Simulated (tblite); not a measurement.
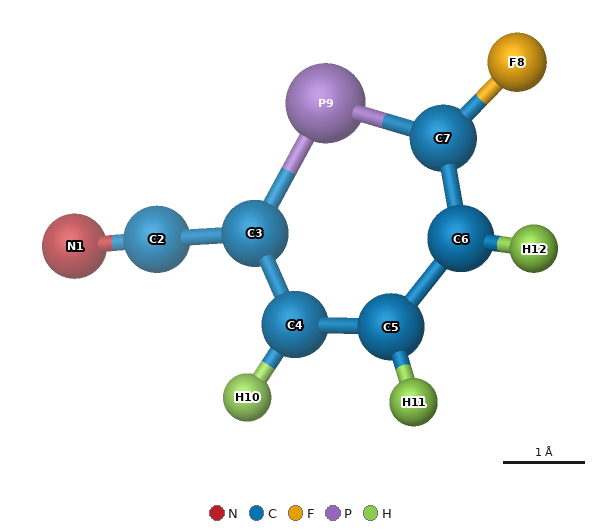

Fig. 1: The structure as given in the input (ball-and-stick view, seen at a tilt; atoms are numbered from 1 in the order of the input). Bond lengths as drawn: C–C 1.39 to 1.42 Å, C–F 1.34 Å, C–H 1.08 to 1.09 Å, C–N 1.17 Å and C–P 1.84 Å.

**Run report: C6H3FNP, geometry relaxation**

C6H3FNP, SMILES N#Cc1cccc(F)p1, computed with GFN2-xTB geometry optimisation, gas phase (tblite 0.8.0).

It belongs to a series of runs on one base structure; here: H replaced by CN.

**What the program printed**
```
step      E/eV     max force
  0    -665.62747    3.170
  1    -665.57903    9.099
  2    -665.83414    1.067
  3    -665.87115    0.855
  4    -665.91700    0.542
  5    -665.92661    0.371
  6    -665.94227    0.342
  7    -665.94785    0.262
  8    -665.95131    0.114
  9    -665.95233    0.089
 10    -665.95306    0.058
 11    -665.95336    0.037
 12    -665.95346    0.027
 13    -665.95352    0.024
 14    -665.95359    0.026
 15    -665.95364    0.019
 16    -665.95366    0.014
 17    -665.95368    0.014
 18    -665.95369    0.014
 19    -665.95373    0.019
 20    -665.95376    0.021
 21    -665.95378    0.015
 22    -665.95380    0.010
```

**Trajectory as extended XYZ (Å, eV, eV/Å), 9 of the 23 frames kept, from step=0 to step=22**
```
12
Properties=species:S:1:pos:R:3:forces:R:3 step=0 energy=-665.62747
N     3.5900   -1.3329   -0.6663   -3.0290   0.8110   0.4660
C     2.4736   -1.0189   -0.4800    2.2350  -0.5440  -0.2580
C     1.1408   -0.6043   -0.2243   -1.3190  -0.4600   0.0190
C     0.8364    0.7637   -0.0696   -0.5230  -0.4380   0.2100
C    -0.4465    1.2743    0.1879    0.2900  -0.6560  -0.2540
C    -1.5998    0.4770    0.2807    0.3510   0.0420   0.0070
C    -1.6145   -0.9044    0.1584    1.9980   0.0730  -0.2550
F    -2.7960   -1.5165    0.2916    0.0800  -0.2510  -0.0570
P    -0.1286   -1.9350   -0.1538   -0.2960   2.0730   0.2310
H     1.6557    1.4730   -0.1172   -0.0370  -0.1130  -0.0480
H    -0.5577    2.3543    0.2924    0.0460  -0.4090  -0.0110
H    -2.5523    0.9690    0.4744    0.2050  -0.1290  -0.0510
12
Properties=species:S:1:pos:R:3:forces:R:3 step=3 energy=-665.87115
N     3.5550   -1.3240   -0.6620   -0.8120   0.2390   0.1230
C     2.4611   -1.0143   -0.4734   -0.1420  -0.0490   0.0680
C     1.1073   -0.6147   -0.2253   -0.1230   0.1370  -0.0140
C     0.8299    0.7482   -0.0640   -0.1310   0.0370   0.0740
C    -0.4421    1.2609    0.1807    0.1710  -0.1350  -0.0850
C    -1.5880    0.4771    0.2809    0.1030   0.1470   0.0120
C    -1.5658   -0.8973    0.1534    0.0720   0.1980   0.0370
F    -2.7738   -1.5204    0.2869    0.7200  -0.0070  -0.1240
P    -0.1350   -1.8759   -0.1477   -0.0060  -0.0050  -0.0080
H     1.6495    1.4630   -0.1188   -0.0880  -0.2360  -0.0260
H    -0.5546    2.3347    0.2913    0.0720  -0.1910  -0.0160
H    -2.5423    0.9621    0.4719    0.1650  -0.1350  -0.0420
12
Properties=species:S:1:pos:R:3:forces:R:3 step=6 energy=-665.94227
N     3.4970   -1.3076   -0.6538    0.1980  -0.0770  -0.0320
C     2.4089   -1.0091   -0.4600   -0.2600   0.0720   0.0310
C     1.0752   -0.6078   -0.2233   -0.1140  -0.1270   0.0390
C     0.8237    0.7491   -0.0589   -0.0350  -0.0220  -0.0270
C    -0.4339    1.2623    0.1755   -0.0120   0.1570   0.0410
C    -1.5751    0.4905    0.2815    0.0110  -0.1150  -0.0160
C    -1.5298   -0.8754    0.1535   -0.0170  -0.2420  -0.0250
F    -2.7063   -1.5362    0.2738    0.1190  -0.0510  -0.0190
P    -0.1334   -1.8811   -0.1499    0.0030  -0.0010  -0.0080
H     1.6488    1.4402   -0.1227    0.1510   0.0150  -0.0180
H    -0.5434    2.3216    0.2897    0.0320   0.3400   0.0200
H    -2.5304    0.9530    0.4687   -0.0760   0.0510   0.0140
12
Properties=species:S:1:pos:R:3:forces:R:3 step=8 energy=-665.95131
N     3.4855   -1.3056   -0.6519    0.0170  -0.0280  -0.0020
C     2.3953   -1.0083   -0.4579   -0.0040   0.0060  -0.0070
C     1.0618   -0.6108   -0.2199    0.0240   0.0210   0.0070
C     0.8212    0.7518   -0.0598   -0.0320  -0.0110   0.0030
C    -0.4344    1.2739    0.1778   -0.0210   0.0660   0.0140
C    -1.5727    0.4896    0.2808    0.0230  -0.0390  -0.0010
C    -1.5199   -0.8801    0.1519   -0.0780  -0.0530  -0.0050
F    -2.6913   -1.5474    0.2704    0.0110  -0.0320  -0.0020
P    -0.1318   -1.8936   -0.1521   -0.0120   0.1100   0.0130
H     1.6586    1.4359   -0.1247    0.0090  -0.0870  -0.0110
H    -0.5387    2.3396    0.2905    0.0060   0.1140   0.0060
H    -2.5325    0.9542    0.4688    0.0550  -0.0670  -0.0150
12
Properties=species:S:1:pos:R:3:forces:R:3 step=11 energy=-665.95336
N     3.4842   -1.3075   -0.6517   -0.0210  -0.0160   0.0010
C     2.3942   -1.0079   -0.4583    0.0200   0.0080  -0.0010
C     1.0611   -0.6089   -0.2187    0.0010   0.0260  -0.0010
C     0.8183    0.7531   -0.0595   -0.0010   0.0220   0.0090
C    -0.4359    1.2805    0.1792    0.0000  -0.0020  -0.0020
C    -1.5702    0.4877    0.2807    0.0100   0.0190   0.0010
C    -1.5223   -0.8827    0.1512    0.0130   0.0350  -0.0010
F    -2.6903   -1.5529    0.2700   -0.0210  -0.0090   0.0020
P    -0.1319   -1.8899   -0.1518    0.0100  -0.0090  -0.0010
H     1.6613    1.4285   -0.1259    0.0130  -0.0220  -0.0070
H    -0.5376    2.3500    0.2909   -0.0080  -0.0260  -0.0020
H    -2.5296    0.9491    0.4679   -0.0150  -0.0260   0.0010
12
Properties=species:S:1:pos:R:3:forces:R:3 step=14 energy=-665.95359
N     3.4828   -1.3099   -0.6517    0.0050  -0.0170  -0.0020
C     2.3942   -1.0064   -0.4581   -0.0100   0.0070   0.0020
C     1.0610   -0.6069   -0.2187    0.0020  -0.0090   0.0000
C     0.8181    0.7546   -0.0588    0.0080  -0.0030  -0.0030
C    -0.4359    1.2814    0.1792   -0.0020   0.0000   0.0020
C    -1.5698    0.4886    0.2808   -0.0120  -0.0100   0.0000
C    -1.5218   -0.8814    0.1510   -0.0010  -0.0200  -0.0010
F    -2.6904   -1.5534    0.2699    0.0170   0.0200  -0.0020
P    -0.1312   -1.8892   -0.1518    0.0020   0.0100   0.0000
H     1.6634    1.4259   -0.1268    0.0130   0.0130  -0.0010
H    -0.5385    2.3497    0.2909   -0.0090   0.0130   0.0020
H    -2.5308    0.9461    0.4679   -0.0130  -0.0030   0.0030
12
Properties=species:S:1:pos:R:3:forces:R:3 step=16 energy=-665.95366
N     3.4821   -1.3121   -0.6518   -0.0010  -0.0100   0.0000
C     2.3944   -1.0054   -0.4580   -0.0020  -0.0090  -0.0010
C     1.0612   -0.6062   -0.2187    0.0030   0.0000   0.0020
C     0.8186    0.7554   -0.0586   -0.0020   0.0000  -0.0030
C    -0.4361    1.2816    0.1794   -0.0020   0.0040   0.0020
C    -1.5703    0.4886    0.2809    0.0000  -0.0040  -0.0010
C    -1.5214   -0.8815    0.1509    0.0030  -0.0050   0.0000
F    -2.6900   -1.5525    0.2698    0.0060   0.0050  -0.0020
P    -0.1306   -1.8887   -0.1518    0.0030   0.0040  -0.0010
H     1.6653    1.4257   -0.1273   -0.0080   0.0110   0.0020
H    -0.5395    2.3500    0.2910   -0.0060   0.0070   0.0010
H    -2.5325    0.9444    0.4681    0.0050  -0.0020   0.0000
12
Properties=species:S:1:pos:R:3:forces:R:3 step=19 energy=-665.95373
N     3.4815   -1.3156   -0.6520   -0.0070  -0.0080   0.0000
C     2.3944   -1.0064   -0.4581    0.0060  -0.0040   0.0000
C     1.0619   -0.6055   -0.2183   -0.0020   0.0130  -0.0010
C     0.8186    0.7563   -0.0590   -0.0050   0.0080   0.0050
C    -0.4366    1.2823    0.1797    0.0040   0.0020  -0.0030
C    -1.5701    0.4881    0.2808    0.0090   0.0080   0.0020
C    -1.5205   -0.8819    0.1509    0.0060   0.0170  -0.0010
F    -2.6893   -1.5514    0.2695   -0.0110  -0.0160   0.0000
P    -0.1296   -1.8882   -0.1519    0.0050  -0.0100   0.0000
H     1.6649    1.4275   -0.1272   -0.0130   0.0030   0.0010
H    -0.5413    2.3511    0.2913    0.0010  -0.0120  -0.0010
H    -2.5328    0.9430    0.4682    0.0060  -0.0010  -0.0010
12
Properties=species:S:1:pos:R:3:forces:R:3 step=22 energy=-665.95380
N     3.4797   -1.3216   -0.6523   -0.0030  -0.0080   0.0000
C     2.3941   -1.0077   -0.4580    0.0010   0.0100   0.0020
C     1.0625   -0.6035   -0.2180    0.0000   0.0000  -0.0030
C     0.8184    0.7581   -0.0590    0.0030   0.0000   0.0040
C    -0.4368    1.2834    0.1797   -0.0010  -0.0030  -0.0020
C    -1.5691    0.4882    0.2810   -0.0040  -0.0020   0.0010
C    -1.5189   -0.8816    0.1507   -0.0060  -0.0050  -0.0020
F    -2.6882   -1.5513    0.2688    0.0030  -0.0090  -0.0010
P    -0.1277   -1.8878   -0.1521   -0.0010   0.0040   0.0020
H     1.6634    1.4304   -0.1270    0.0020   0.0050  -0.0010
H    -0.5436    2.3517    0.2917    0.0060   0.0000  -0.0010
H    -2.5325    0.9409    0.4683    0.0000   0.0080   0.0010
```

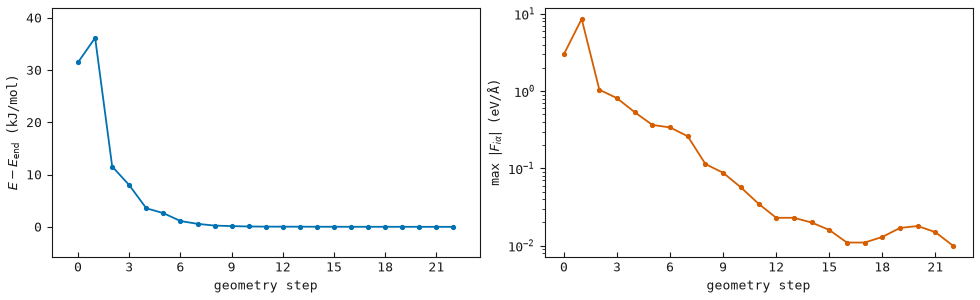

Fig. 2: Progress of the relaxation, step by step (steps are counted from 0).

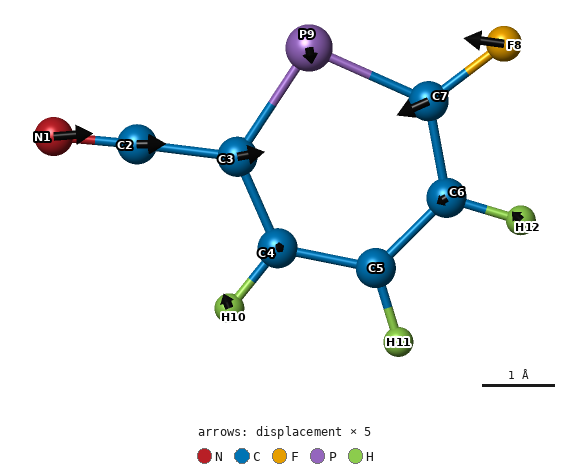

Fig. 3: The starting structure with the displacements as black arrows, magnified 5 times (ball-and-stick view, seen on its broad side). The two geometries are laid on each other by the best rigid fit. The largest moves after the best rigid fit, 0.12 Å, are those of N1 and F8. Largest moves by element: F 0.12 Å, N 0.11 Å, C 0.10 Å, P 0.05 Å, H 0.04 Å. Among the contacts that change: C7–P9 1.835 → 1.743 Å, C3–P9 1.840 → 1.752 Å, N1–C2 1.175 → 1.147 Å, C4–C5 1.405 → 1.381 Å. Among the angles that change: C6–C7–P9 124.5° → 128.3°, F8–C7–P9 118.4° → 114.8°, C4–C3–P9 123.3° → 126.4°. Over 22 geometry steps the energy falls by 31.5 kJ/mol. Largest force component: 3 eV/Å at the start, 0.01 eV/Å at the end. (Atoms are counted from 1 in the order of the input.)

This output came from the following input.

**Input file**
```
{"job": {"kind": "relax", "xc": "GFN2-xTB", "basis": "xTB"}, "charge": 0, "multiplicity": 1}
N      3.590000    -1.332900    -0.666300
C      2.473600    -1.018900    -0.480000
C      1.140800    -0.604300    -0.224300
C      0.836400     0.763700    -0.069600
C     -0.446500     1.274300     0.187900
C     -1.599800     0.477000     0.280700
C     -1.614500    -0.904400     0.158400
F     -2.796000    -1.516500     0.291600
P     -0.128600    -1.935000    -0.153800
H      1.655700     1.473000    -0.117200
H     -0.557700     2.354300     0.292400
H     -2.552300     0.969000     0.474400
```

The first line tells a small driver script what to run in tblite; the rest is the geometry in Å.

Launch command:
```bash
OMP_NUM_THREADS=1 python <driver script> task.json out
```

**Key numbers**

```json
{"quantity": "outcome", "value": "converged"}
{"quantity": "total energy", "value": "−665.9538 eV"}
{"quantity": "hardware", "value": "1 CPU thread, shared host"}
{"quantity": "peak memory", "value": "0.18 GiB"}
```

Timing: the GFN2-xTB geometry optimisation behind this (12 atoms in its input) took 0.14 s of wall time on one thread of Arm Neoverse V1. The machine was shared with other jobs.
